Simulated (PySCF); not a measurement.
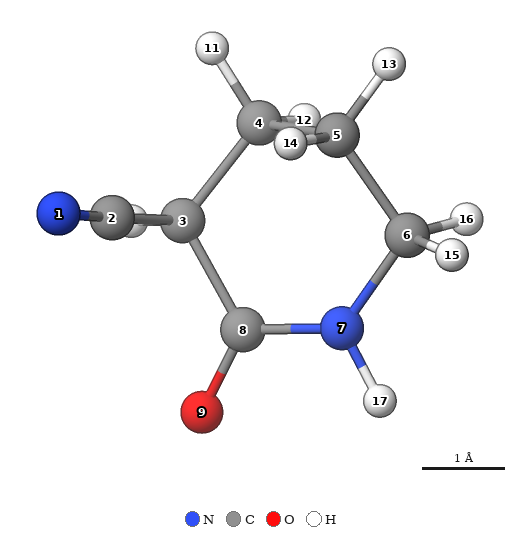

Fig. 1: The structure as given in the input (ball-and-stick view, seen at a tilt; atoms are numbered from 1 in the order of the input). Bond lengths as drawn: C–C 1.44 to 1.54 Å, C–H 1.09 to 1.10 Å, C–N 1.14 to 1.45 Å, C–O 1.21 Å and H–N 1.01 Å.

# C6H8N2O: excited-state calculation

System: C6H8N2O.
Method: TDDFT PBE0/def2-SVPD, vertical, gas phase, core orbitals frozen in the response (PySCF 2.14.0).

The geometry comes from this level: GFN2-xTB.

**Input file**
```
{"job": {"kind": "uv", "xc": "PBE0", "basis": "def2-SVPD", "nstates": 6, "ntriplets": 2}, "charge": 0, "multiplicity": 1}
N      2.662493    -0.512921     1.631615
C      2.045060    -0.272384     0.700332
C      1.228631     0.004127    -0.458832
C      0.172080    -1.091803    -0.628942
C     -0.813242    -1.003856     0.530237
C     -1.546502     0.329677     0.462678
N     -0.623223     1.428798     0.275343
C      0.615806     1.398292    -0.249913
O      1.232267     2.407555    -0.508100
H      1.892278     0.065580    -1.328560
H      0.657188    -2.069624    -0.648479
H     -0.349071    -0.948557    -1.578218
H     -1.539146    -1.815965     0.485401
H     -0.268243    -1.082761     1.473185
H     -2.106626     0.503577     1.386298
H     -2.264423     0.313837    -0.370289
H     -1.002324     2.358457     0.396171
```

The first line tells a small driver script what to run in PySCF; the rest is the geometry in Å.

Machine: 1 CPU thread, shared host.

Launched with:
```bash
OMP_NUM_THREADS=1 python <driver script> task.json out
```

**The program's output**
```
coarse grid: 14688 points
cycle   1  E = -417.1914196139  dE =  1.527e+00  |g| = 8.910e-01  |ddm| = 6.324e+00
cycle   2  E = -416.4819524718  dE =  7.095e-01  |g| = 2.068e+00  |ddm| = 3.962e+00
cycle   3  E = -417.3571871067  dE = -8.752e-01  |g| = 1.703e-01  |ddm| = 3.067e+00
cycle   4  E = -417.3624217999  dE = -5.235e-03  |g| = 8.995e-02  |ddm| = 3.735e-01
cycle   5  E = -417.3641908328  dE = -1.769e-03  |g| = 1.637e-02  |ddm| = 1.546e-01
cycle   6  E = -417.3642488805  dE = -5.805e-05  |g| = 5.611e-03  |ddm| = 3.869e-02
cycle   7  E = -417.3642553852  dE = -6.505e-06  |g| = 1.309e-03  |ddm| = 1.230e-02
final grid: 143416 points
cycle   8  E = -417.4250026201  dE = -3.498e-05  |g| = 1.209e-02  |ddm| = 1.727e-01
cycle   9  E = -417.4249193915  dE =  8.323e-05  |g| = 2.368e-02  |ddm| = 4.449e-02
cycle  10  E = -417.4250328018  dE = -1.134e-04  |g| = 2.605e-03  |ddm| = 2.969e-02
cycle  11  E = -417.4250342414  dE = -1.440e-06  |g| = 5.301e-04  |ddm| = 3.837e-03
cycle  12  E = -417.4250342809  dE = -3.949e-08  |g| = 3.254e-04  |ddm| = 1.222e-03
cycle  13  E = -417.4250343034  dE = -2.249e-08  |g| = 6.068e-05  |ddm| = 5.454e-04
cycle  14  E = -417.4250343042  dE = -8.080e-10  |g| = 1.645e-05  |ddm| = 1.807e-04
```

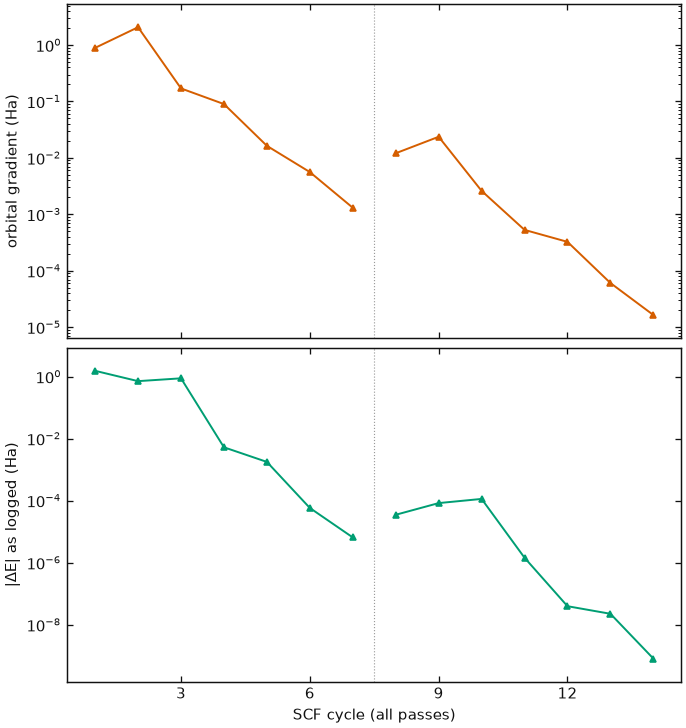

Fig. 2: Convergence of the self-consistent field: orbital gradient and size of the energy change against the SCF cycle. The dotted line marks the change from a coarse to the final integration grid. The first 7 cycles use a coarse grid, the final grid takes over at cycle 8, and the field converges after 14 cycles in all.

```
converged SCF energy = -417.4250343042

Static polarisability (au): isotropic 80.179, principal 69.756 81.621 89.161

Singlet excitations
state   eV       nm        f      main configurations
  1   5.4898    225.8   0.00482   H->L 0.73, H-1->L 0.16
  2   6.5966    188.0   0.07405   H-1->L 0.68, H->L 0.16, H-1->L+1 0.09
  3   6.8235    181.7   0.00987   H->L+1 0.85
  4   6.9811    177.6   0.04259   H-1->L+1 0.75
  5   7.2824    170.3   0.01492   H->L+2 0.77
  6   7.3791    168.0   0.00158   H-1->L+2 0.82

Triplet excitations (Tamm-Dancoff, eV): 4.9870 5.0611
```

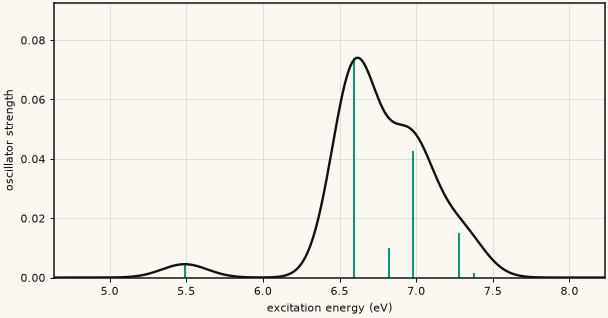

Fig. 3: Computed excitations as sticks (degenerate states added up, dark ones marked on the axis), with a Gaussian envelope of 0.35 eV full width at half maximum, scaled to the tallest. Of the 6 states the lowest lies at 5.49 eV (f = 0.005); the strongest line is at 6.60 eV, or 188 nm (f = 0.074).

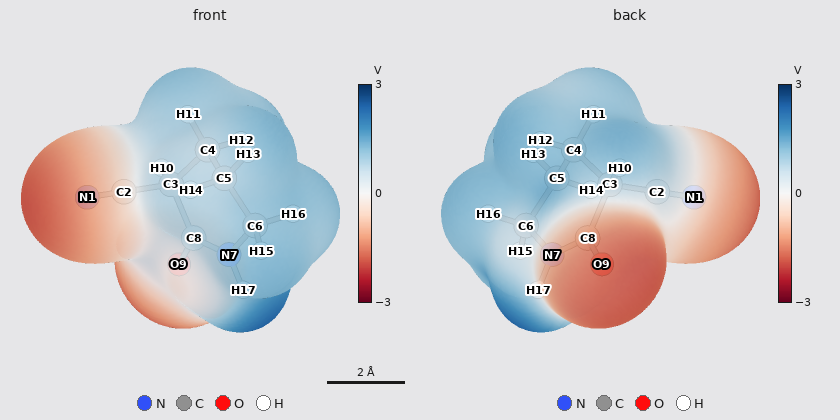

Fig. 4: The molecular electrostatic potential painted on the density surface at 0.002 e/bohr³, seen at a tilt and from behind; the colour scale runs from red (negative) to blue (positive). Its dipole moment is 6.19 D.

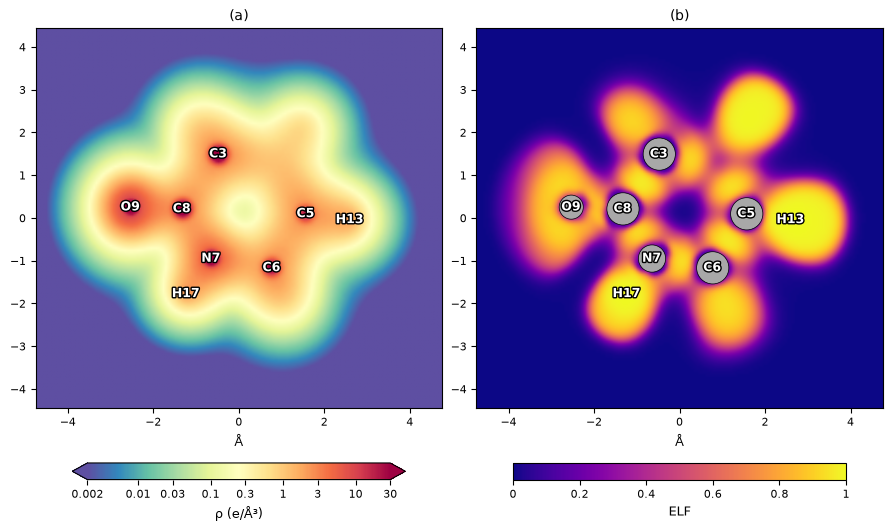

Fig. 5: (a) electron density; (b) ELF on the plane of atoms C3, C8 and O9. Grey discs, where drawn, cover atomic cores. Atoms in the plane: C, N, O and H. C–O (1.21 Å): ρ is about 3.3 e/Å³ halfway; the ELF peaks at about 0.85 between the atoms (a double or triple bond). C–H (1.09 Å): ρ is about 2 e/Å³ halfway; the ELF climbs to about 1 towards the hydrogen (a covalent bond by its length).

**Results in brief**

| quantity | value |
| --- | --- |
| outcome | converged |
| total energy | −417.425034 hartree |
| HOMO | −7.76 eV |
| LUMO | −0.31 eV |
| dipole moment | 6.19 D |
| mean polarisability | 80.18 a.u. |
| lowest singlet excitation | 5.49 eV |
| wall time | 59 s |
| peak memory | 0.98 GiB |

Hardware: one thread of Arm Neoverse V2. The machine was shared with other jobs.
